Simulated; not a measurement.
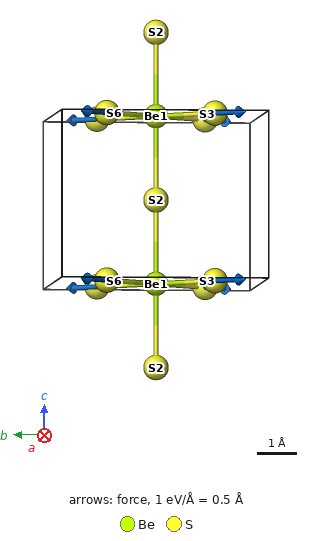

Starting geometry of solid BeS₅ (a generated structure, set up in P4/mmm) (coarse preliminary run) with the computed forces as blue arrows. The picture is a ball-and-stick view of the cell of the calculation, seen from a free direction.

The calculation used DFT PBE, scalar-relativistic, plane waves, PAW.

Input
```yaml
crystal:
  lattice:
    - [5.35323232, 0.0, 0.0]
    - [0.0, 5.35323232, 0.0]
    - [0.0, 0.0, 4.32670268]
  atoms:
    - { symbol: Be, position: [0.5, 0.5, 0.0] }
    - { symbol: S, position: [0.5, 0.5, 0.5] }
    - { symbol: S, position: [0.23864296, 0.23864296, 0.0] }
    - { symbol: S, position: [0.76135704, 0.76135704, 0.0] }
    - { symbol: S, position: [0.76135704, 0.23864296, 0.0] }
    - { symbol: S, position: [0.23864296, 0.76135704, 0.0] }
basis:
  ecutwfc: 420
kpoints:
  mp_grid: { grid: [4, 4, 4] }
hamiltonian:
  xc: pbe
scf:
  occupations: { method: gaussian, width: 0.1 }
  lower_state_search: "off"
output:
  forces: true
  stress: true
  eigenvalues: true
relax:
  adjacent_minimum: "off"
  f_tol: 0.04
  max_steps: 70
  cell: { stress_tol: 0.4 }
```

Command:
```bash
dft run input.yaml --threads 1 --pin off --max-ram 2560MiB --backend cpu --events-out ev --progress --plain --runs-dir out
```

Question: Is this structure relaxed? If not, where do the atoms go?

Answer: It isn't relaxed: the largest force vector, on S atoms, is 2.10 eV/Å. The atoms end up moving mostly along the starting forces (cosine between the two patterns 1.00). The largest moves relative to the cell, 1.01 Å, are those of S3, S4, S5 and S6. S4 goes along [1 1 0]. Be stays in place. The drawn cell changes as follows: a = b 5.353 → 7.449 Å (+39.1 %), c 4.327 → 3.698 Å (−14.5 %); the volume changes by +65.5 %. Among the contacts that change: S3–S5 2.798 → 5.319 Å, Be1–S3 1.979 → 3.761 Å, S2–S3 2.932 → 4.191 Å, S3–S5 (another image) 2.555 → 2.130 Å. Near contacts open: Be1–S3 (1.98 → 3.76 Å), Be1–S4 (1.98 → 3.76 Å), Be1–S5 (1.98 → 3.76 Å), Be1–S6 (1.98 → 3.76 Å). The space group stays P4/mmm (No. 123). After 15 accepted moves (17 points after the start) the energy has fallen by 394 meV per atom. Largest force component: 1.5 eV/Å at the start, 0.0052 eV/Å at the end. The pressure goes from 4.13 to 0.05 GPa. At 2 points the geometry stayed and the basis and grid were re-selected for the new cell (energy shift of 12.2 meV per atom at most each time).

The PBE cell relaxation behind this (6 atoms in its input) took 74 s of wall time on one thread of Intel Xeon Platinum 8259CL (Skylake/Cascade Lake), with a peak memory of 0.47 GiB. The host was shared with other jobs. The program was a development build.
